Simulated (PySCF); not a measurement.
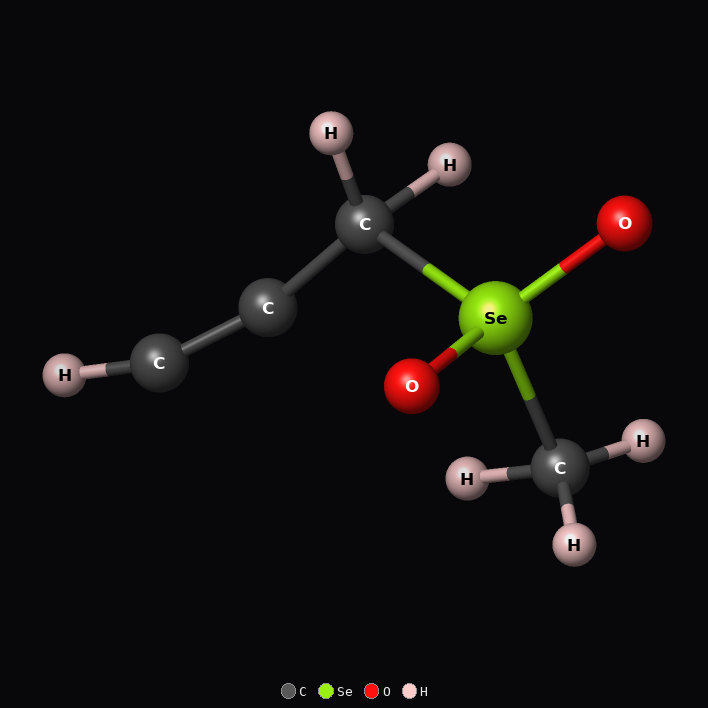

Geometry: a frame of a GFN2-xTB molecular-dynamics simulation, not a minimum. Method: PBE0/pcSseg-1, gas phase (PySCF 2.14.0).

> Estimate the dipole moment.

5.90 D.

> What is the HOMO energy (Kohn–Sham orbital)?

−7.83 eV.

> Give the HOMO–LUMO gap at this level.

6.32 eV.

Run time: the PBE0/pcSseg-1 NMR shielding run behind this (13 atoms in its input) took 55 s (wall time) on one thread (processor not recorded).
